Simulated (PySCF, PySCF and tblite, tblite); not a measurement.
**AsH9SSi3: a path driven as pyramidal inversion, and NMR exchange**

How fast is pyramidal inversion in AsH9SSi3 (`[SiH3]S[Si@H]([SiH3])[AsH2]`), and when do the exchanging lines merge?

Programs: PySCF 2.14.0 with density-fitted response routines of our own, and tblite 0.8.0. All values are computed, except where a source is named. Atoms count from 0 throughout.

## 1. The starting structure

14 atoms, charge 0, multiplicity 1; geometry from: force field or distance geometry start.

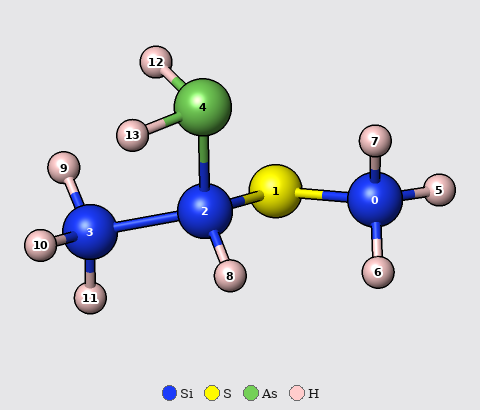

The starting geometry (silicon blue, sulfur yellow, arsenic green, hydrogen pink), atoms numbered.

## 2. GFN2-xTB relaxation, start minimum

The job: settings as JSON, then the geometry in Å.

```
{"job": {"xc": "GFN2-xTB", "basis": "xTB", "kind": "relax"}, "charge": 0, "multiplicity": 1}
Si     2.808700     0.521300    -0.161800
S      1.083500     0.475400    -1.468000
Si    -0.180200    -0.346900     0.069100
Si    -2.094200    -1.022300    -0.883100
As    -0.675000     1.285900     1.653000
H      3.954500     1.032200    -0.911100
H      3.097300    -0.828200     0.322800
H      2.541400     1.418000     0.984200
H      0.465300    -1.494600     0.717300
H     -2.756900     0.112600    -1.517800
H     -2.979000    -1.585200     0.161200
H     -1.801400    -2.066200    -1.876100
H     -1.613300     2.050800     0.659900
H     -1.851200     0.446700     2.228400
```

Run with:

```bash
$ OMP_NUM_THREADS=1 python ens_run.py task.json out
```

One launch serves the whole session.

Log:

```text
step      E/eV     max force
  0    -419.70981    1.166
  1    -419.76676    0.758
  2    -419.84824    0.526
  3    -419.86695    0.515
  4    -419.90730    0.360
  5    -419.92035    0.280
  6    -419.93188    0.227
  7    -419.93885    0.263
  8    -419.94577    0.206
  9    -419.95198    0.218
 10    -419.95922    0.234
 11    -419.96674    0.243
 12    -419.97360    0.245
 13    -419.97870    0.246
 14    -419.98272    0.236
 15    -419.98571    0.155
 16    -419.98777    0.113
 17    -419.98934    0.138
 18    -419.99070    0.146
 19    -419.99217    0.124
 20    -419.99400    0.122
 21    -419.99587    0.128
 22    -419.99723    0.108
 23    -419.99810    0.108
 24    -419.99882    0.088
 25    -419.99968    0.081
 26    -420.00096    0.113
 27    -420.00250    0.134
 28    -420.00365    0.111
 29    -420.00414    0.058
 30    -420.00434    0.041
 31    -420.00450    0.042
 32    -420.00482    0.060
 33    -420.00534    0.082
 34    -420.00608    0.095
 35    -420.00677    0.068
 36    -420.00716    0.036
 37    -420.00736    0.034
 38    -420.00753    0.035
 39    -420.00775    0.045
 40    -420.00802    0.044
 41    -420.00829    0.050
 42    -420.00851    0.044
 43    -420.00865    0.030
 44    -420.00876    0.027
 45    -420.00889    0.036
 46    -420.00910    0.050
 47    -420.00942    0.056
 48    -420.00979    0.060
 49    -420.01007    0.045
 50    -420.01021    0.025
 51    -420.01028    0.018
 52    -420.01034    0.024
 53    -420.01043    0.033
 54    -420.01053    0.031
 55    -420.01059    0.021
 56    -420.01062    0.009
 57    -420.01063    0.007
 58    -420.01064    0.008
 59    -420.01065    0.012
 60    -420.01068    0.014
 61    -420.01070    0.016
 62    -420.01072    0.012
 63    -420.01073    0.008
 64    -420.01074    0.008
 65    -420.01075    0.014
 66    -420.01077    0.019
 67    -420.01080    0.020
 68    -420.01082    0.013
 69    -420.01083    0.008
 70    -420.01084    0.008
 71    -420.01085    0.015
 72    -420.01088    0.026
 73    -420.01093    0.035
 74    -420.01099    0.034
 75    -420.01104    0.021
 76    -420.01106    0.014
 77    -420.01108    0.015
 78    -420.01111    0.022
 79    -420.01116    0.026
 80    -420.01121    0.026
 81    -420.01125    0.014
 82    -420.01128    0.015
 83    -420.01131    0.015
 84    -420.01135    0.023
 85    -420.01141    0.027
 86    -420.01149    0.025
 87    -420.01158    0.026
 88    -420.01171    0.036
 89    -420.01192    0.043
 90    -420.01219    0.042
 91    -420.01241    0.040
 92    -420.01256    0.037
 93    -420.01270    0.053
 94    -420.01283    0.070
 95    -420.01300    0.056
 96    -420.01326    0.024
 97    -420.01337    0.027
 98    -420.01353    0.033
 99    -420.01371    0.041
100    -420.01393    0.036
101    -420.01410    0.035
102    -420.01404    0.049
103    -420.01423    0.027
104    -420.01426    0.022
105    -420.01435    0.018
106    -420.01440    0.021
107    -420.01454    0.035
108    -420.01465    0.032
109    -420.01472    0.020
110    -420.01475    0.019
111    -420.01478    0.017
112    -420.01482    0.021
113    -420.01487    0.024
114    -420.01493    0.023
115    -420.01497    0.019
116    -420.01500    0.012
117    -420.01502    0.010
118    -420.01504    0.014
119    -420.01506    0.018
120    -420.01510    0.019
121    -420.01514    0.019
122    -420.01517    0.015
123    -420.01521    0.011
124    -420.01523    0.011
125    -420.01527    0.014
126    -420.01529    0.012
127    -420.01535    0.013
128    -420.01539    0.015
129    -420.01545    0.023
130    -420.01550    0.025
131    -420.01555    0.018
132    -420.01558    0.011
133    -420.01561    0.010
134    -420.01564    0.016
135    -420.01567    0.021
136    -420.01570    0.020
137    -420.01572    0.013
138    -420.01574    0.009
139    -420.01575    0.011
140    -420.01577    0.014
141    -420.01579    0.014
142    -420.01581    0.012
143    -420.01583    0.011
144    -420.01584    0.009
145    -420.01585    0.012
146    -420.01586    0.011
147    -420.01588    0.011
148    -420.01590    0.011
149    -420.01591    0.012
150    -420.01593    0.014
151    -420.01595    0.014
152    -420.01596    0.012
153    -420.01598    0.010
154    -420.01599    0.010
155    -420.01601    0.011
156    -420.01602    0.013
157    -420.01604    0.013
158    -420.01605    0.012
159    -420.01607    0.011
160    -420.01609    0.011
161    -420.01611    0.014
162    -420.01613    0.015
163    -420.01615    0.013
164    -420.01618    0.015
165    -420.01623    0.021
166    -420.01629    0.022
167    -420.01634    0.019
168    -420.01637    0.013
169    -420.01640    0.012
170    -420.01641    0.009
171    -420.01643    0.008
172    -420.01644    0.008
173    -420.01646    0.007
174    -420.01646    0.005
175    -420.01647    0.006
176    -420.01647    0.007
177    -420.01648    0.007
178    -420.01648    0.006
179    -420.01648    0.004
180    -420.01649    0.004
181    -420.01649    0.004
182    -420.01649    0.005
183    -420.01649    0.006
184    -420.01650    0.005
185    -420.01650    0.005
186    -420.01650    0.005
187    -420.01651    0.006
188    -420.01651    0.005
189    -420.01652    0.009
190    -420.01653    0.011
191    -420.01654    0.012
192    -420.01655    0.009
193    -420.01656    0.005
194    -420.01657    0.006
195    -420.01657    0.008
196    -420.01659    0.014
197    -420.01660    0.018
198    -420.01662    0.014
199    -420.01664    0.008
200    -420.01664    0.007
201    -420.01665    0.009
202    -420.01666    0.012
203    -420.01667    0.011
204    -420.01668    0.007
205    -420.01669    0.007
206    -420.01669    0.007
207    -420.01669    0.005
208    -420.01670    0.005
209    -420.01670    0.005
210    -420.01670    0.005
211    -420.01671    0.004
212    -420.01671    0.003
213    -420.01671    0.004
214    -420.01671    0.002
```

The energy fell by 0.307 eV, and the atoms moved 0.51 Å (root mean square).

## 3. Relaxed scan, inversion

The job: settings as JSON, then the geometry in Å.

```
{"job": {"xc": "GFN2-xTB", "basis": "xTB", "coordinate": [["t", [13, 2, 12, 4], 0.3333333333333333], ["t", [2, 12, 13, 4], 0.3333333333333333], ["t", [12, 13, 2, 4], 0.3333333333333333]], "kind": "drive"}, "charge": 0, "multiplicity": 1}
Si     2.810107     0.761201    -0.146937
S      1.245263    -0.070317    -1.319947
Si    -0.280721    -0.619410     0.158889
Si    -2.224264    -1.020041    -1.067856
As    -0.359989     0.945544     1.911846
H      3.889357     0.947000    -1.098924
H      3.141615    -0.180306     0.920591
H      2.325348     2.020677     0.424162
H      0.293189    -1.851641     0.742993
H     -2.638871     0.147351    -1.851217
H     -3.296927    -1.285762    -0.099240
H     -2.156849    -2.166927    -1.971875
H     -1.048142     1.961639     1.048373
H     -1.699794     0.410519     2.326975
```

Log:

```text
point  coordinate     E/eV
  0     45.300     -419.83744
  1     33.100     -419.36062
  2     19.100     -418.75877
  3     -0.200     -418.27240
  4    -18.800     -418.72468
  5    -32.900     -419.31169
  6    -45.300     -419.78840
  7    -54.800     -419.98342
```

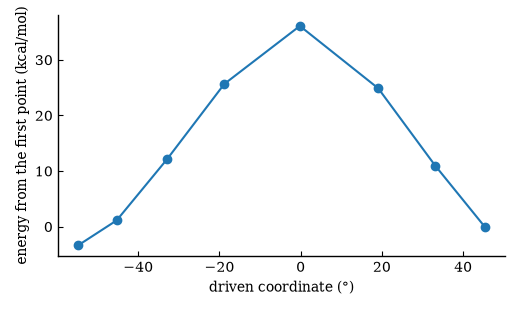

Energy along the scan.

## 4. Nudged elastic band, leg 1

Changed since step 3:

```diff
@@ -1,2 +1,2 @@
-{"job": {"xc": "GFN2-xTB", "basis": "xTB", "coordinate": [["t", [13, 2, 12, 4], 0.3333333333333333], ["t", [2, 12, 13, 4], 0.3333333333333333], ["t", [12, 13, 2, 4], 0.3333333333333333]], "kind": "drive"}, "charge": 0, "multiplicity": 1}
+{"job": {"xc": "GFN2-xTB", "basis": "xTB", "kind": "neb"}, "charge": 0, "multiplicity": 1}
 Si     2.810107     0.761201    -0.146937
```

Log:

```text
image   E - E0 / eV
  0       0.0000
  1       0.0415
  2       1.7535
  3       0.2900
  4       0.0695
  5       0.0407
  6       0.0292
```

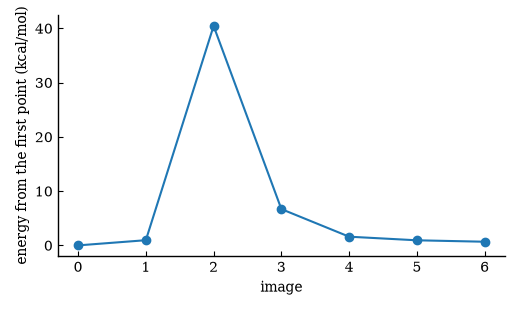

Energy along the band.

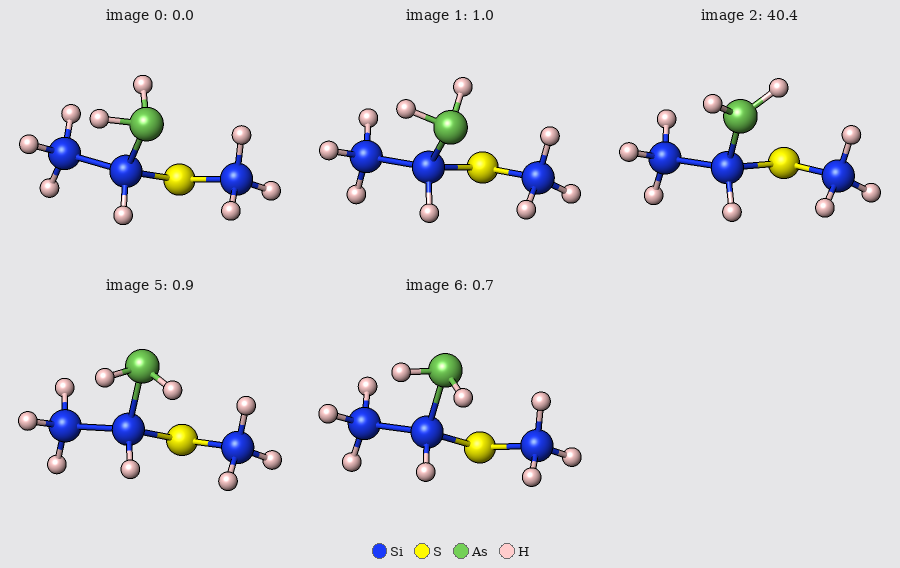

Images along the band, with energies in kcal/mol.

## 5. Saddle search, leg 1

The job: settings as JSON, then the geometry in Å.

```
{"job": {"xc": "GFN2-xTB", "basis": "xTB", "kind": "saddle"}, "charge": 0, "multiplicity": 1}
Si     2.712692     0.767423    -0.116964
S      1.027718     0.330853    -1.331771
Si    -0.396227    -0.609493     0.027708
Si    -2.254113    -1.250130    -1.220429
As    -0.744771     0.965745     1.602507
H      3.817077     0.787762    -1.059404
H      2.838025    -0.287180     0.883810
H      2.492256     2.062432     0.524113
H      0.383215    -1.741729     0.582321
H     -2.787589    -0.177704    -2.058865
H     -3.287003    -1.608950    -0.240642
H     -2.038342    -2.422354    -2.070773
H     -0.119238     2.281968     1.719496
H     -1.643700     0.901356     2.758893
```

Log:

```text
step      E/eV     max force
  0    -418.26323   0.0448
  1    -418.26791   0.0501
  2    -418.27115   0.0857
  3    -418.27343   0.0655
  4    -418.27375   0.1398
  5    -418.27429   0.0707
  6    -418.27537   0.0393
  7    -418.27631   0.0336
  8    -418.27704   0.0574
  9    -418.27684   0.0796
 10    -418.27691   0.1221
 11    -418.27821   0.0159
 12    -418.27832   0.0387
 13    -418.27841   0.0099
 14    -418.27853   0.0332
 15    -418.27850   0.0024
lowest wavenumbers (cm-1): -966.2 20.9 49.0 55.3 74.7 89.5
```

Point group C1; 1 imaginary mode, 966i cm⁻¹, carried by H12, H13. Steps downhill from it reached both ends.

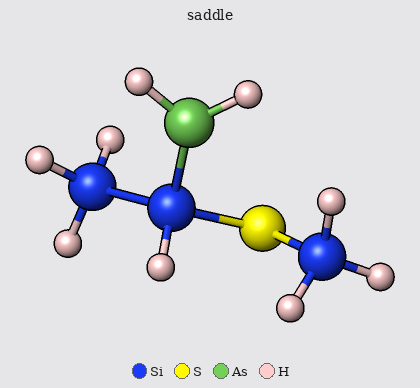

The saddle point.

## 6. Shieldings, start: PBE0/pcSseg-1

The job: settings as JSON, then the geometry in Å.

```
{"job": {"kind": "nmr", "xc": "PBE0", "basis": "pcSseg-1", "pop": false}, "charge": 0, "multiplicity": 1}
Si     2.810107     0.761201    -0.146937
S      1.245263    -0.070317    -1.319947
Si    -0.280721    -0.619410     0.158889
Si    -2.224264    -1.020041    -1.067856
As    -0.359989     0.945544     1.911846
H      3.889357     0.947000    -1.098924
H      3.141615    -0.180306     0.920591
H      2.325348     2.020677     0.424162
H      0.293189    -1.851641     0.742993
H     -2.638871     0.147351    -1.851217
H     -3.296927    -1.285762    -0.099240
H     -2.156849    -2.166927    -1.971875
H     -1.048142     1.961639     1.048373
H     -1.699794     0.410519     2.326975
```

Log:

```text
coarse grid: 55136 points
cycle   1  E = -3506.8950888182  dE = -8.040e-01  |g| = 7.112e-01  |ddm| = 3.478e+00
cycle   2  E = -3506.8911779969  dE =  3.911e-03  |g| = 5.419e-01  |ddm| = 9.137e-01
cycle   3  E = -3506.9271074500  dE = -3.593e-02  |g| = 1.160e-01  |ddm| = 6.911e-01
cycle   4  E = -3506.9304177784  dE = -3.310e-03  |g| = 2.633e-02  |ddm| = 2.097e-01
cycle   5  E = -3506.9306207459  dE = -2.030e-04  |g| = 3.389e-03  |ddm| = 4.605e-02
cycle   6  E = -3506.9306232981  dE = -2.552e-06  |g| = 1.173e-03  |ddm| = 5.920e-03
final grid: 108952 points
cycle   7  E = -3506.9305876142  dE =  8.730e-08  |g| = 1.518e-03  |ddm| = 4.246e-03
cycle   8  E = -3506.9305873068  dE =  3.075e-07  |g| = 2.006e-03  |ddm| = 4.653e-03
cycle   9  E = -3506.9305881758  dE = -8.690e-07  |g| = 9.926e-05  |ddm| = 2.450e-03
cycle  10  E = -3506.9305881789  dE = -3.145e-09  |g| = 1.822e-05  |ddm| = 1.826e-04
cycle  11  E = -3506.9305881790  dE = -8.185e-11  |g| = 2.211e-06  |ddm| = 2.772e-05
converged SCF energy = -3506.9305881790

GIAO shielding tensors (ppm)
atom      isotropic    diamagn.    paramagn.     s11        s22        s33       span
  0 Si     408.156     879.661    -471.505    374.049    402.108    448.312     74.263
  1 S      832.941    1060.806    -227.864    783.366    815.744    899.714    116.348
  2 Si     369.838     880.264    -510.426    312.512    376.074    420.927    108.415
  3 Si     450.069     879.836    -429.767    429.801    442.646    477.760     47.959
  4 As    1973.083    2880.009    -906.927   1796.381   1968.903   2153.965    357.584
  5 H       27.049      28.668      -1.619     22.824     24.411     33.911     11.087
  6 H       26.957      29.092      -2.135     23.451     24.892     32.528      9.077
  7 H       26.902      29.676      -2.773     22.029     27.025     31.653      9.624
  8 H       26.029      29.643      -3.614     22.204     24.559     31.324      9.120
  9 H       28.016      29.066      -1.050     24.708     26.384     32.957      8.249
 10 H       28.154      28.915      -0.761     24.163     26.578     33.721      9.559
 11 H       27.877      28.672      -0.795     23.978     25.496     34.157     10.179
 12 H       29.879      30.847      -0.968     22.922     24.984     41.730     18.808
 13 H       29.916      30.259      -0.343     22.444     24.561     42.743     20.299
```

It took 38 s on 1 thread of Arm Neoverse N1, shared host; peak memory 0.82 GiB.

In short: HOMO -7.17 eV, LUMO -0.80 eV; dipole 1.39 D.

## 7. Shieldings, saddle of leg 1: PBE0/pcSseg-1

The job: settings as JSON, then the geometry in Å.

```
{"job": {"kind": "nmr", "xc": "PBE0", "basis": "pcSseg-1", "pop": false}, "charge": 0, "multiplicity": 1}
Si     2.790532     0.684824    -0.144374
S      1.094043     0.357403    -1.370764
Si    -0.349282    -0.538319     0.000331
Si    -2.243614    -1.245154    -1.135409
As    -0.837427     1.053991     1.515526
H      3.800483     1.143954    -1.079110
H      3.142004    -0.576850     0.497755
H      2.442928     1.686065     0.864117
H      0.445938    -1.647414     0.584455
H     -2.826102    -0.242082    -2.025164
H     -3.220224    -1.527069    -0.075218
H     -2.063442    -2.480894    -1.897578
H     -0.157323     2.293118     1.887549
H     -2.018513     1.038427     2.377884
```

Log:

```text
coarse grid: 55136 points
cycle   1  E = -3506.8436918557  dE = -6.482e-01  |g| = 7.092e-01  |ddm| = 3.571e+00
cycle   2  E = -3506.8449641192  dE = -1.272e-03  |g| = 5.122e-01  |ddm| = 8.816e-01
cycle   3  E = -3506.8764988494  dE = -3.153e-02  |g| = 1.197e-01  |ddm| = 6.371e-01
cycle   4  E = -3506.8802112037  dE = -3.712e-03  |g| = 2.665e-02  |ddm| = 2.080e-01
cycle   5  E = -3506.8804279367  dE = -2.167e-04  |g| = 4.121e-03  |ddm| = 4.592e-02
cycle   6  E = -3506.8804318035  dE = -3.867e-06  |g| = 1.345e-03  |ddm| = 6.707e-03
final grid: 108952 points
cycle   7  E = -3506.8805002180  dE =  1.833e-07  |g| = 1.738e-03  |ddm| = 4.795e-03
cycle   8  E = -3506.8804997501  dE =  4.679e-07  |g| = 2.288e-03  |ddm| = 5.574e-03
cycle   9  E = -3506.8805010058  dE = -1.256e-06  |g| = 7.097e-05  |ddm| = 2.980e-03
cycle  10  E = -3506.8805010074  dE = -1.652e-09  |g| = 1.855e-05  |ddm| = 1.440e-04
cycle  11  E = -3506.8805010075  dE = -9.641e-11  |g| = 2.898e-06  |ddm| = 3.012e-05
converged SCF energy = -3506.8805010075

GIAO shielding tensors (ppm)
atom      isotropic    diamagn.    paramagn.     s11        s22        s33       span
  0 Si     403.084     879.911    -476.828    364.150    390.379    454.722     90.572
  1 S      802.615    1060.633    -258.017    702.646    829.148    876.053    173.407
  2 Si     368.671     879.269    -510.598    340.098    361.648    404.268     64.170
  3 Si     458.264     879.342    -421.078    429.128    467.547    478.116     48.987
  4 As    2014.802    2882.404    -867.602   1672.597   1862.295   2509.513    836.916
  5 H       26.956      28.729      -1.772     22.693     24.425     33.751     11.057
  6 H       26.989      29.111      -2.123     23.514     24.724     32.729      9.215
  7 H       27.017      30.086      -3.069     21.395     27.849     31.808     10.412
  8 H       24.872      29.559      -4.687     21.408     22.913     30.295      8.887
  9 H       28.050      28.486      -0.436     24.519     26.318     33.312      8.792
 10 H       28.184      28.611      -0.428     24.170     27.103     33.278      9.108
 11 H       28.041      28.310      -0.269     24.293     25.346     34.482     10.189
 12 H       28.994      31.109      -2.116     18.998     25.857     42.126     23.128
 13 H       29.471      30.737      -1.266     19.862     23.942     44.609     24.747
```

It took 38 s on 1 thread of Arm Neoverse N1, shared host; peak memory 0.89 GiB.

In short: HOMO -5.82 eV, LUMO -1.38 eV; dipole 1.06 D.

## 8. Shieldings, end: PBE0/pcSseg-1

The job: settings as JSON, then the geometry in Å.

```
{"job": {"kind": "nmr", "xc": "PBE0", "basis": "pcSseg-1", "pop": false}, "charge": 0, "multiplicity": 1}
Si     2.735701     0.827657    -0.244609
S      1.197908    -0.092180    -1.387442
Si    -0.388184    -0.444785     0.084676
Si    -2.237081    -1.178672    -1.127558
As    -0.778195     1.497936     1.354688
H      3.806639     1.025602    -1.202389
H      3.107030    -0.070579     0.845789
H      2.205285     2.082158     0.297155
H      0.203070    -1.516968     0.911892
H     -2.737071    -0.157432    -2.052080
H     -3.314540    -1.438923    -0.163170
H     -2.026291    -2.407086    -1.889997
H      0.150689     1.051094     2.447275
H     -1.903838     0.796814     2.058552
```

Log:

```text
coarse grid: 55136 points
cycle   1  E = -3506.8939203011  dE = -8.020e-01  |g| = 7.113e-01  |ddm| = 3.474e+00
cycle   2  E = -3506.8894310466  dE =  4.489e-03  |g| = 5.427e-01  |ddm| = 9.257e-01
cycle   3  E = -3506.9263957283  dE = -3.696e-02  |g| = 1.159e-01  |ddm| = 7.018e-01
cycle   4  E = -3506.9297556417  dE = -3.360e-03  |g| = 2.586e-02  |ddm| = 2.081e-01
cycle   5  E = -3506.9299312598  dE = -1.756e-04  |g| = 4.000e-03  |ddm| = 4.361e-02
cycle   6  E = -3506.9299343298  dE = -3.070e-06  |g| = 1.312e-03  |ddm| = 6.648e-03
final grid: 108952 points
cycle   7  E = -3506.9300099176  dE =  1.688e-07  |g| = 1.715e-03  |ddm| = 5.161e-03
cycle   8  E = -3506.9300094565  dE =  4.611e-07  |g| = 2.291e-03  |ddm| = 5.565e-03
cycle   9  E = -3506.9300106943  dE = -1.238e-06  |g| = 8.749e-05  |ddm| = 2.966e-03
cycle  10  E = -3506.9300106968  dE = -2.579e-09  |g| = 1.863e-05  |ddm| = 1.848e-04
cycle  11  E = -3506.9300106969  dE = -9.186e-11  |g| = 2.645e-06  |ddm| = 3.098e-05
converged SCF energy = -3506.9300106969

GIAO shielding tensors (ppm)
atom      isotropic    diamagn.    paramagn.     s11        s22        s33       span
  0 Si     408.376     879.931    -471.555    371.265    399.764    454.098     82.833
  1 S      816.213    1060.673    -244.461    765.811    802.812    880.015    114.205
  2 Si     369.843     880.309    -510.465    303.497    381.736    424.297    120.800
  3 Si     454.655     879.662    -425.007    434.961    450.943    478.061     43.099
  4 As    1962.805    2879.226    -916.422   1876.199   1978.112   2034.103    157.904
  5 H       27.013      28.728      -1.715     22.777     24.358     33.904     11.126
  6 H       27.089      29.411      -2.322     23.610     24.746     32.912      9.302
  7 H       27.023      29.749      -2.726     22.069     27.646     31.354      9.285
  8 H       25.748      30.203      -4.455     21.621     24.520     31.104      9.483
  9 H       28.007      28.737      -0.730     24.563     26.296     33.161      8.598
 10 H       28.147      28.708      -0.561     24.055     26.507     33.880      9.825
 11 H       27.953      28.578      -0.625     24.075     25.611     34.173     10.098
 12 H       29.371      30.486      -1.114     21.547     24.959     41.608     20.061
 13 H       29.889      30.115      -0.225     22.107     25.019     42.543     20.436
```

Wall time 37 s (1 thread of Arm Neoverse N1, shared host); peak memory 0.91 GiB.

This run: HOMO -7.16 eV, LUMO -0.77 eV; dipole 1.64 D.

(Continued in part 2 of 2.)
